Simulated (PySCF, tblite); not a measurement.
# C4H12FOSi+, an ion with solvent molecules: infrared bands, NMR shifts, interaction energy, core binding energies and electronic excitations

What infrared bands, NMR shifts, interaction energy, core binding energies and electronic excitations should one expect for `C[Si+](C)CCO` with `F`?

Computed with tblite 0.8.0 and PySCF 2.14.0; each step states its level. No surroundings beyond the atoms listed, unless a continuum is named. Atoms count from 0, parts from 1.

## 1. Starting point

19 atoms, charge 1, multiplicity 1; geometry: rigid parts in contact. Parts: 1 = atoms 0–16, `C[Si+](C)CCO`, charge 1; 2 = atoms 17–18, `F`, charge 0.

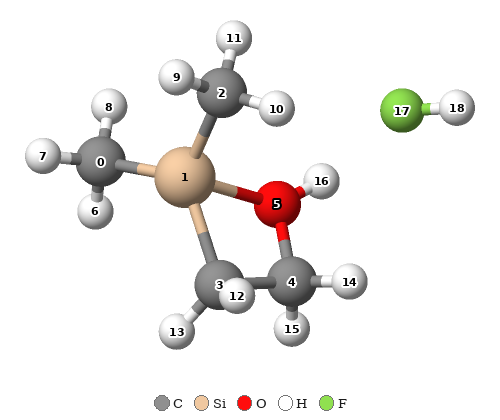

The starting geometry (carbon grey, silicon light orange, oxygen red, hydrogen white, fluorine green), atoms numbered.

## 2. Search for minima with GFN2-xTB

What the job is given:

```
{"job": {"kind": "dock", "xc": "GFN2-xTB", "basis": "xTB"}, "charge": 1, "multiplicity": 1, "parts": [{"atoms": "0-16", "charge": 1, "multiplicity": 1}, {"atoms": "17-18", "charge": 0, "multiplicity": 1}]}
C     -1.746797    -1.328827    -0.001508
Si    -0.500961     0.057550     0.279315
C     -1.021839     1.871638     0.255448
C      1.243422    -0.375117     0.943741
C      1.901537    -0.334631    -0.432971
O      0.731349    -0.149776    -1.252437
H     -1.262459    -2.289313    -0.172233
H     -2.398504    -1.441517     0.861078
H     -2.386534    -1.123441    -0.857970
H     -1.637764     2.105052     1.120402
H     -0.170241     2.551088     0.272853
H     -1.616129     2.105176    -0.626553
H      1.672211     0.345187     1.634546
H      1.317599    -1.354348     1.408946
H      2.588758     0.503371    -0.552328
H      2.403282    -1.262064    -0.711500
H      0.883069     0.119974    -2.168828
F      1.015742     2.195347    -2.487137
H      1.603635     2.839191    -2.817807
```

With the program's defaults for keys left out, this is: GFN2-xTB search for minima from random contacts, gas phase.

The run is started by

```sh
$ OMP_NUM_THREADS=1 python cluster_run.py task.json out
```

The driver reads the jobs from task.json and runs them one after another.

Standard output:

```text
step      E/eV     max force
  0    -674.29072    0.415
  1    -674.29508    0.266
  2    -674.30419    0.369
  3    -674.31528    0.454
  4    -674.32472    0.383
  5    -674.33535    0.384
  6    -674.34672    0.364
  7    -674.36042    0.351
  8    -674.37081    0.336
  9    -674.37555    0.184
 10    -674.37820    0.147
 11    -674.37956    0.226
 12    -674.38118    0.159
 13    -674.38392    0.075
 14    -674.38542    0.112
 15    -674.38735    0.129
 16    -674.38875    0.084
 17    -674.39017    0.088
 18    -674.39147    0.098
 19    -674.39288    0.103
 20    -674.39406    0.090
 21    -674.39487    0.069
 22    -674.39547    0.057
 23    -674.39617    0.081
 24    -674.39697    0.087
 25    -674.39769    0.060
 26    -674.39817    0.079
 27    -674.39851    0.052
 28    -674.39888    0.063
 29    -674.39945    0.075
 30    -674.40002    0.069
 31    -674.40063    0.060
 32    -674.40133    0.071
 33    -674.40222    0.083
 34    -674.40319    0.097
 35    -674.40399    0.070
 36    -674.40440    0.049
 37    -674.40467    0.040
 38    -674.40496    0.042
 39    -674.40522    0.038
 40    -674.40542    0.030
 41    -674.40556    0.029
 42    -674.40573    0.030
 43    -674.40593    0.036
 44    -674.40614    0.031
 45    -674.40631    0.022
 46    -674.40644    0.023
 47    -674.40660    0.032
 48    -674.40685    0.042
 49    -674.40721    0.056
 50    -674.40767    0.053
 51    -674.40811    0.049
 52    -674.40850    0.046
 53    -674.40889    0.048
 54    -674.40924    0.059
 55    -674.40953    0.048
 56    -674.40975    0.029
 57    -674.40996    0.033
 58    -674.41021    0.042
 59    -674.41048    0.046
 60    -674.41073    0.032
 61    -674.41091    0.033
 62    -674.41104    0.027
 63    -674.41115    0.027
 64    -674.41123    0.020
 65    -674.41131    0.025
 66    -674.41141    0.030
 67    -674.41159    0.033
 68    -674.41194    0.056
 69    -674.41248    0.069
 70    -674.41311    0.057
 71    -674.41365    0.049
 72    -674.41410    0.054
 73    -674.41469    0.070
 74    -674.41564    0.086
 75    -674.41686    0.097
 76    -674.41802    0.083
 77    -674.41898    0.060
 78    -674.41969    0.088
 79    -674.42023    0.065
 80    -674.42082    0.057
 81    -674.42140    0.048
 82    -674.42171    0.041
 83    -674.42202    0.043
 84    -674.42240    0.061
 85    -674.42284    0.072
 86    -674.42332    0.064
 87    -674.42381    0.051
 88    -674.42422    0.038
 89    -674.42451    0.044
 90    -674.42476    0.063
 91    -674.42500    0.037
 92    -674.42531    0.032
 93    -674.42545    0.031
 94    -674.42558    0.031
 95    -674.42575    0.031
 96    -674.42592    0.024
 97    -674.42603    0.020
 98    -674.42612    0.024
 99    -674.42620    0.024
100    -674.42632    0.029
101    -674.42645    0.024
102    -674.42656    0.027
103    -674.42666    0.025
104    -674.42678    0.031
105    -674.42694    0.040
106    -674.42715    0.041
107    -674.42737    0.036
108    -674.42755    0.035
109    -674.42770    0.032
110    -674.42784    0.027
111    -674.42795    0.027
112    -674.42804    0.022
113    -674.42810    0.019
114    -674.42817    0.024
115    -674.42822    0.027
116    -674.42829    0.023
117    -674.42835    0.023
118    -674.42840    0.018
119    -674.42845    0.019
120    -674.42853    0.027
121    -674.42863    0.030
122    -674.42875    0.026
123    -674.42885    0.026
124    -674.42893    0.023
125    -674.42900    0.018
126    -674.42907    0.017
127    -674.42912    0.014

distinct minima (kcal/mol above the one taken): 0.00 3.44 2.95
by PBE0-D3(BJ)/def2-SVP single points: 0.00 4.08 5.55
binding energy -12.024 kcal/mol
```

The steps of the relaxation:

```csv
step,energy from step 0 (eV),largest force (eV/Å)
0,0.0000,0.4145
5,-0.0446,0.3842
10,-0.0875,0.1466
15,-0.0966,0.1290
20,-0.1033,0.0891
25,-0.1070,0.0593
30,-0.1093,0.0689
35,-0.1133,0.0703
40,-0.1147,0.0305
45,-0.1156,0.0221
50,-0.1170,0.0535
55,-0.1188,0.0481
60,-0.1200,0.0318
65,-0.1206,0.0256
70,-0.1224,0.0570
75,-0.1261,0.0975
80,-0.1301,0.0576
85,-0.1321,0.0719
90,-0.1340,0.0634
95,-0.1350,0.0312
100,-0.1356,0.0289
105,-0.1362,0.0394
110,-0.1371,0.0270
115,-0.1375,0.0275
120,-0.1378,0.0268
125,-0.1383,0.0187
127,-0.1384,0.0140
```

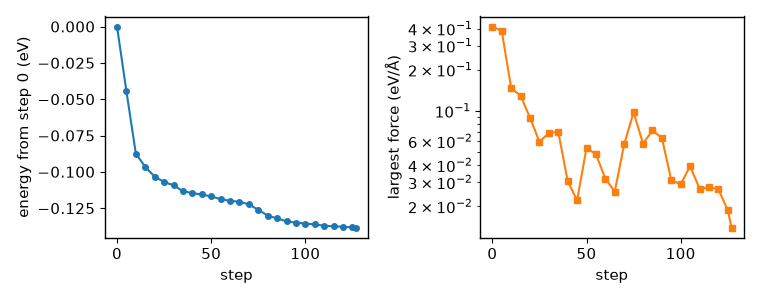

Energy and largest force along the relaxation.

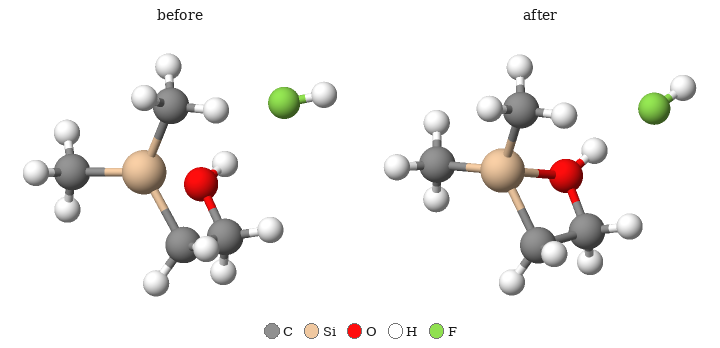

Before and after, at one scale.

Close pairs (by a distance rule), those that changed most:

```csv
bond,before (Å),after (Å),change (Å)
Si1–O5,1.977,1.884,-0.093
O5–H16,0.967,0.974,+0.007
F17–H18,0.932,0.936,+0.004
C2–H9,1.087,1.086,-0.001
C2–H11,1.089,1.088,-0.001
C3–C4,1.526,1.525,-0.001
Si1–C3,1.916,1.915,-0.001
C3–H13,1.087,1.086,-0.001
```

The start already departs from the parts as drawn, at Si1–O5.

Contacts between the parts in the structure taken on (a selection, picked against the atoms' radii; other short pairs can be missing):

```csv
atoms,distance (Å),kind (by distance and angle),angle (°)
H16···F17,1.82,hydrogen bond,173
```

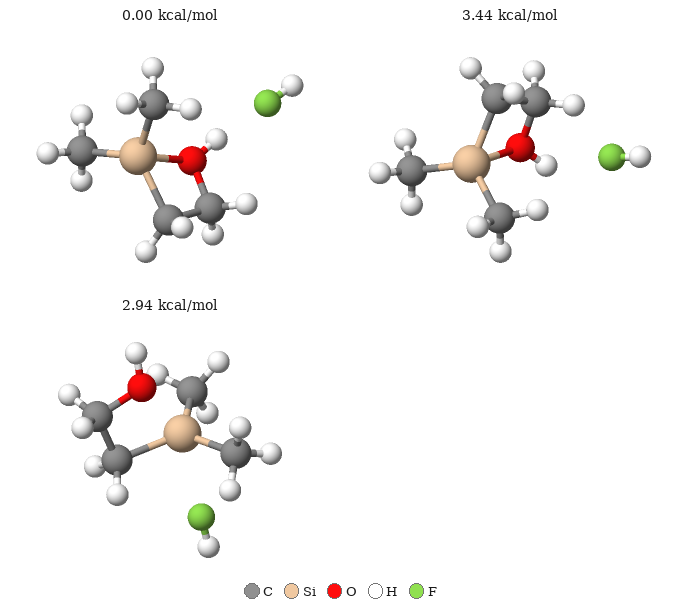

The minima found from 4 starts, with xTB energies counted from the lowest.

## 3. Infrared spectrum: GFN2-xTB

What the job is given:

```
{"job": {"kind": "ir", "xc": "GFN2-xTB", "basis": "xTB"}, "charge": 1, "multiplicity": 1, "parts": [{"atoms": "0-16", "charge": 1, "multiplicity": 1}, {"atoms": "17-18", "charge": 0, "multiplicity": 1}]}
C     -1.708909    -1.268074    -0.225332
Si    -0.503539     0.064412     0.345921
C     -1.096056     1.825158     0.678606
C      1.201275    -0.454841     1.047221
C      1.895546    -0.140441    -0.274217
O      0.735173     0.170771    -1.069224
H     -1.197700    -2.181125    -0.526275
H     -2.403073    -1.529211     0.568050
H     -2.303864    -0.926696    -1.069781
H     -1.697098     1.865751     1.582152
H     -0.269434     2.521721     0.808579
H     -1.719823     2.193836    -0.132802
H      1.578091     0.136279     1.875891
H      1.284517    -1.500465     1.327442
H      2.562598     0.719033    -0.217361
H      2.424377    -0.986266    -0.714190
H      0.890842     0.681670    -1.883898
F      1.361103     1.702387    -3.314810
H      1.585351     2.140638    -4.110914
```

With the program's defaults for keys left out, this is: GFN2-xTB harmonic vibrations, gas phase.

Standard output:

```text
mode    cm-1     km/mol
  1      20.8      0.92
  2      35.0      0.20
  3      84.5      0.04
  4      96.6      0.24
  5     103.1      0.28
  6     127.0      3.66
  7     152.8     16.33
  8     154.9      3.01
  9     190.3     15.83
 10     201.2     11.70
 11     271.1    165.63
 12     299.0    333.19
 13     334.5     66.62
 14     468.6    207.55
 15     547.4     99.31
 16     691.6     21.18
 17     720.0     15.11
 18     781.1      0.81
 19     783.5      0.33
 20     784.3      0.19
 21     833.9    129.64
 22     852.4    162.20
 23     870.8    192.92
 24     914.0     73.37
 25     964.6     16.62
 26    1046.3     26.86
 27    1118.3     46.86
 28    1154.8     36.49
 29    1175.4     19.95
 30    1201.8     88.90
 31    1289.7     12.32
 32    1363.6     65.90
 33    1367.8     28.40
 34    1421.4      0.81
 35    1426.2     18.12
 36    1432.9      2.13
 37    1438.9      8.44
 38    1448.5     13.64
 39    1476.1      3.74
 40    3001.5      5.74
 41    3012.2     16.02
 42    3013.6      4.38
 43    3019.3      2.44
 44    3024.7      7.30
 45    3028.8      2.02
 46    3043.4      8.21
 47    3051.4      2.17
 48    3052.2      1.35
 49    3055.2      0.93
 50    3310.8    470.10
 51    3722.8    161.22
```

The strongest bands and the atoms that carry them:

```csv
cm⁻¹,km/mol,atoms
271,165.6,H18 81 %
299,333.2,H18 85 %
469,207.6,"H16 44 %, O5 20 %"
852,162.2,"Si1 29 %, H6 16 %, C0 13 %, C2 11 %"
871,192.9,"Si1 22 %, H10 14 %, H11 12 %, H8 11 %"
3311,470.1,H16 94 %
```

Strongest bands of the parts alone (cm⁻¹, km/mol): part 1: 835 (120), 853 (157), 871 (189); part 2: 3763 (72).

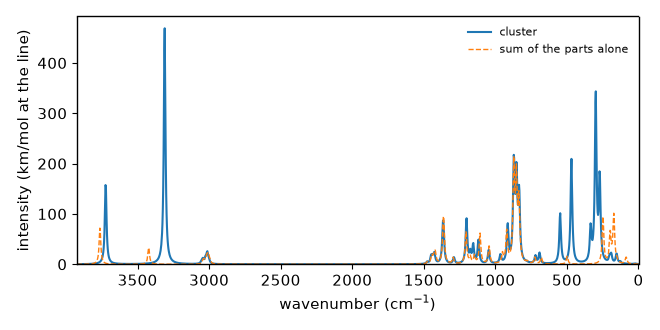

Infrared spectrum, unscaled, lines 14 cm⁻¹ wide, with the parts alone dashed.

On forming the cluster at 298.15 K and 1 atm (harmonic, kcal/mol): zero-point energy +1.76, all enthalpy terms beyond the electronic energy +1.40, −TΔS +8.29.

## 4. Nuclear shieldings: PBE0/pcSseg-1

Same as in step 3 but for these lines:

```diff
@@ -1,2 +1,2 @@
-{"job": {"kind": "ir", "xc": "GFN2-xTB", "basis": "xTB"}, "charge": 1, "multiplicity": 1, "parts": [{"atoms": "0-16", "charge": 1, "multiplicity": 1}, {"atoms": "17-18", "charge": 0, "multiplicity": 1}]}
+{"job": {"kind": "nmr", "xc": "PBE0", "basis": "pcSseg-1"}, "charge": 1, "multiplicity": 1, "parts": [{"atoms": "0-16", "charge": 1, "multiplicity": 1}, {"atoms": "17-18", "charge": 0, "multiplicity": 1}]}
 C     -1.708909    -1.268074    -0.225332
```

Method: GIAO PBE0/pcSseg-1 NMR shielding, non-relativistic, gas phase.

Standard output:

```text
coarse grid: 15584 points
cycle   1  E = -623.3026229196  dE =  7.110e-01  |g| = 7.206e-01  |ddm| = 3.609e+00
cycle   2  E = -623.2773963558  dE =  2.523e-02  |g| = 8.414e-01  |ddm| = 9.406e-01
cycle   3  E = -623.4012732784  dE = -1.239e-01  |g| = 7.247e-02  |ddm| = 5.016e-01
cycle   4  E = -623.4020089762  dE = -7.357e-04  |g| = 3.816e-02  |ddm| = 7.779e-02
cycle   5  E = -623.4022865219  dE = -2.775e-04  |g| = 5.991e-03  |ddm| = 2.553e-02
cycle   6  E = -623.4022911901  dE = -4.668e-06  |g| = 2.342e-03  |ddm| = 4.503e-03
final grid: 144040 points
cycle   7  E = -623.4583087111  dE = -3.830e-05  |g| = 1.287e-02  |ddm| = 2.408e-02
cycle   8  E = -623.4582837178  dE =  2.499e-05  |g| = 1.765e-02  |ddm| = 1.712e-02
cycle   9  E = -623.4583395971  dE = -5.588e-05  |g| = 1.488e-03  |ddm| = 1.004e-02
cycle  10  E = -623.4583400338  dE = -4.367e-07  |g| = 1.823e-04  |ddm| = 1.119e-03
cycle  11  E = -623.4583400391  dE = -5.294e-09  |g| = 5.645e-05  |ddm| = 1.398e-04
cycle  12  E = -623.4583400396  dE = -4.748e-10  |g| = 1.833e-05  |ddm| = 5.468e-05
converged SCF energy = -623.4583400396

GIAO shielding tensors (ppm)
atom      isotropic    diamagn.    paramagn.     s11        s22        s33       span
  0 C      179.608     256.014     -76.405    166.069    178.454    194.302     28.233
  1 Si     204.338     880.351    -676.013    143.840    191.292    277.881    134.041
  2 C      181.114     256.293     -75.178    168.411    180.090    194.842     26.430
  3 C      165.011     257.755     -92.744    135.425    171.890    187.719     52.294
  4 C      113.190     247.484    -134.294     71.697     94.765    173.108    101.411
  5 O      284.711     403.143    -118.432    220.589    282.530    351.013    130.423
  6 H       30.050      30.739      -0.690     25.477     28.134     36.538     11.061
  7 H       30.559      28.636       1.923     26.175     27.278     38.223     12.048
  8 H       30.319      29.880       0.439     26.138     27.717     37.103     10.965
  9 H       30.496      28.636       1.860     26.178     27.152     38.157     11.979
 10 H       30.205      30.791      -0.586     25.736     28.242     36.636     10.900
 11 H       30.384      29.942       0.441     26.332     27.595     37.224     10.891
 12 H       29.225      30.856      -1.631     25.813     26.669     35.194      9.381
 13 H       29.078      31.103      -2.025     25.883     26.411     34.942      9.059
 14 H       26.475      29.179      -2.703     22.114     25.858     31.454      9.339
 15 H       26.383      28.480      -2.097     21.968     25.222     31.959      9.991
 16 H       26.311      31.219      -4.907     14.355     17.779     46.800     32.445
 17 F      430.832     465.785     -34.953    400.332    404.432    487.733     87.401
 18 H       26.696      28.332      -1.637     18.305     18.365     43.418     25.113

== part 1 alone, relaxed ==
coarse grid: 13880 points
cycle   1  E = -522.9814407366  dE =  7.021e-01  |g| = 5.891e-01  |ddm| = 3.493e+00
cycle   2  E = -522.9644481602  dE =  1.699e-02  |g| = 6.721e-01  |ddm| = 8.659e-01
cycle   3  E = -523.0552828499  dE = -9.083e-02  |g| = 8.489e-02  |ddm| = 4.635e-01
cycle   4  E = -523.0564709506  dE = -1.188e-03  |g| = 3.006e-02  |ddm| = 7.826e-02
cycle   5  E = -523.0566539021  dE = -1.830e-04  |g| = 3.064e-03  |ddm| = 2.010e-02
cycle   6  E = -523.0566559625  dE = -2.060e-06  |g| = 9.876e-04  |ddm| = 3.750e-03
final grid: 127064 points
cycle   7  E = -523.1022326231  dE = -2.909e-05  |g| = 1.150e-02  |ddm| = 2.284e-02
cycle   8  E = -523.1022147980  dE =  1.783e-05  |g| = 1.522e-02  |ddm| = 1.632e-02
cycle   9  E = -523.1022606309  dE = -4.583e-05  |g| = 1.571e-03  |ddm| = 9.226e-03
cycle  10  E = -523.1022611132  dE = -4.823e-07  |g| = 1.572e-04  |ddm| = 1.124e-03
cycle  11  E = -523.1022611171  dE = -3.981e-09  |g| = 4.204e-05  |ddm| = 1.357e-04
cycle  12  E = -523.1022611175  dE = -3.215e-10  |g| = 1.383e-05  |ddm| = 5.509e-05
converged SCF energy = -523.1022611175

GIAO shielding tensors (ppm)
atom      isotropic    diamagn.    paramagn.     s11        s22        s33       span
  0 C      177.850     256.063     -78.214    162.300    177.216    194.032     31.732
  1 Si     166.064     880.283    -714.219     91.511    134.378    272.302    180.791
  2 C      179.114     256.448     -77.334    164.485    178.412    194.444     29.959
  3 C      162.498     257.755     -95.257    130.091    171.365    186.039     55.948
  4 C      112.273     247.175    -134.901     70.711     93.889    172.220    101.509
  5 O      284.165     400.783    -116.617    215.568    283.753    353.175    137.607
  6 H       29.838      30.476      -0.638     25.272     27.991     36.251     10.979
  7 H       30.374      28.484       1.890     26.106     27.087     37.930     11.823
  8 H       30.099      29.564       0.535     25.907     27.446     36.944     11.037
  9 H       30.309      28.611       1.698     26.023     27.077     37.827     11.804
 10 H       29.934      30.788      -0.853     25.352     28.048     36.404     11.052
 11 H       30.178      29.799       0.379     26.009     27.414     37.110     11.101
 12 H       29.079      30.921      -1.842     25.795     26.521     34.920      9.125
 13 H       28.895      31.002      -2.107     25.897     26.262     34.526      8.629
 14 H       26.417      29.112      -2.696     22.424     25.272     31.554      9.131
 15 H       26.317      28.218      -1.900     22.131     24.949     31.871      9.740
 16 H       28.321      32.181      -3.860     18.982     22.963     43.017     24.034

== part 2 alone, relaxed ==
coarse grid: 1712 points
cycle   1  E = -100.2866309219  dE = -4.704e-02  |g| = 4.925e-01  |ddm| = 8.624e-01
cycle   2  E = -100.2714748607  dE =  1.516e-02  |g| = 6.275e-01  |ddm| = 4.911e-01
cycle   3  E = -100.3250728968  dE = -5.360e-02  |g| = 1.863e-02  |ddm| = 2.541e-01
cycle   4  E = -100.3251231645  dE = -5.027e-05  |g| = 3.379e-03  |ddm| = 8.876e-03
cycle   5  E = -100.3251245715  dE = -1.407e-06  |g| = 6.973e-05  |ddm| = 1.263e-03
final grid: 16976 points
cycle   6  E = -100.3344748047  dE = -9.109e-06  |g| = 2.986e-03  |ddm| = 6.102e-03
cycle   7  E = -100.3344742373  dE =  5.674e-07  |g| = 3.672e-03  |ddm| = 2.593e-03
cycle   8  E = -100.3344759966  dE = -1.759e-06  |g| = 3.109e-05  |ddm| = 1.416e-03
cycle   9  E = -100.3344759968  dE = -1.839e-10  |g| = 6.226e-06  |ddm| = 2.095e-05
converged SCF energy = -100.3344759968

GIAO shielding tensors (ppm)
atom      isotropic    diamagn.    paramagn.     s11        s22        s33       span
  0 F      404.800     465.023     -60.224    366.136    366.137    482.126    115.990
  1 H       28.812      28.843      -0.032     21.748     21.748     42.938     21.190
```

Run time: 40 s. Hardware: 1 thread of Intel Xeon 6975P-C, shared host; peak memory 0.85 GiB.

The references, computed at this level on geometries of the same kind, shield at (ppm): ¹H TMS 31.72, ¹³C TMS 186.9, ²⁹Si TMS 349.2, ¹⁹F CFCl3 170.9, ¹⁷O H2O 336.1. Their shielding less the atom's gives the shift. The references are single molecules in the gas phase, so shifts against H2O, NH3, PH3, H3PO4 or CFCl3 are not on the usual liquid scales and can be off by tens of ppm.

```csv
atoms,environment,σ (ppm),δ (ppm)
C4,"carbon bonded to C, O, 2 H",113.2,73.7
C3,"carbon bonded to C, Si, 2 H",165.0,21.9
C0,"carbon bonded to Si, 3 H",179.6,7.3
C2,"carbon bonded to Si, 3 H",181.1,5.8
H16,"hydrogen on an oxygen bonded to C, Si",26.31,5.41
H15,"hydrogen on a carbon bonded to C, O",26.38,5.33
H14,"hydrogen on a carbon bonded to C, O",26.48,5.24
H18,hydrogen on a fluorine,26.70,5.02
H13,"hydrogen on a carbon bonded to C, Si",29.08,2.64
H12,"hydrogen on a carbon bonded to C, Si",29.23,2.49
H6,hydrogen on a carbon bonded to Si,30.05,1.67
H10,hydrogen on a carbon bonded to Si,30.20,1.51
H8,hydrogen on a carbon bonded to Si,30.32,1.40
H11,hydrogen on a carbon bonded to Si,30.38,1.33
H9,hydrogen on a carbon bonded to Si,30.50,1.22
H7,hydrogen on a carbon bonded to Si,30.56,1.16
Si1,"silicon bonded to 3 C, O",204.3,144.8
O5,"oxygen bonded to C, Si, H",284.7,51.4
F17,fluorine bonded to H,430.8,-259.9
```

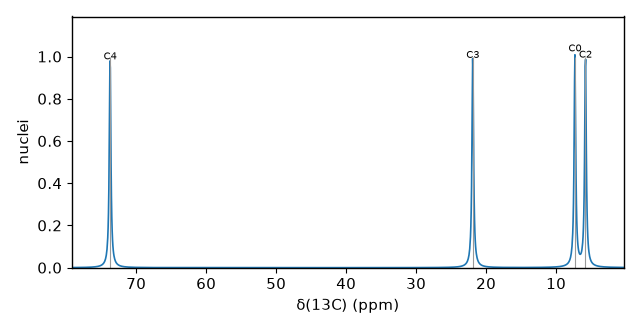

¹³C lines at the computed shifts, without couplings. Lines are broadened to a width of 0.27 ppm (Lorentzian).

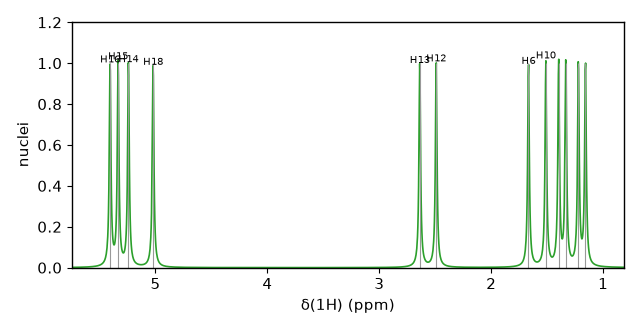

¹H lines at the computed shifts, without couplings. Lines are broadened to a width of 0.02 ppm (Lorentzian).

The run also stored atomic charges by several schemes (e):

```csv
atoms,Mulliken,IAO,Hirshfeld,ESP fit
C0,-0.62,-0.73,-0.19,-0.88
Si1,1.11,1.24,0.57,1.00
C2,-0.63,-0.73,-0.19,-0.75
C3,-0.58,-0.56,-0.15,-0.42
C4,0.06,-0.05,0.05,0.14
O5,-0.51,-0.47,-0.07,-0.48
F17,-0.30,-0.45,-0.17,-0.56
```

Hirshfeld charges:

C0 -0.19; Si1 0.57; C2 -0.19; C3 -0.15; C4 0.05; O5 -0.07; H6 0.07; H7 0.07; H8 0.07; H9 0.07; H10 0.07; H11 0.07; H12 0.07; H13 0.07; H14 0.08; H15 0.08; H16 0.18; F17 -0.17; H18 0.27

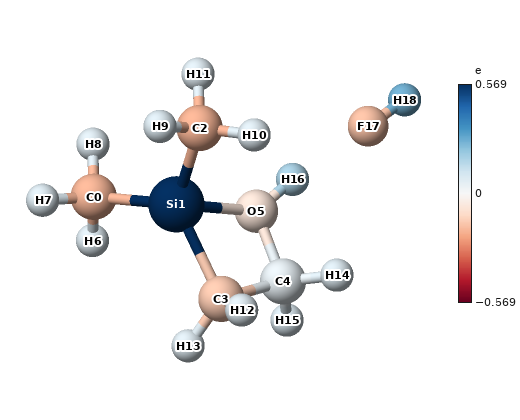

Hirshfeld charges, as colours on the atoms.

Mayer bond orders: C0–Si1 1.05, Si1–C2 1.04, Si1–C3 0.91, C3–C4 1.02, C4–O5 0.78, Si1–O5 0.43.

Ring of atoms Si1, C3, C4, O5: NICS(0) -5.8, NICS(1) -0.7, NICS(1)zz 1.2 ppm (means of both faces).

Against the parts alone, each relaxed by itself:

```csv
atom,σ alone (ppm),σ in the cluster,shift on binding (ppm)
Si1,166.06,204.34,-38.27
F17,404.80,430.83,-26.03
C3,162.50,165.01,-2.51
C2,179.11,181.11,-2.00
C0,177.85,179.61,-1.76
H18,28.81,26.70,+2.12
H16,28.32,26.31,+2.01
H10,29.93,30.20,-0.27
H8,30.10,30.32,-0.22
```

[end of part 1 of 4]
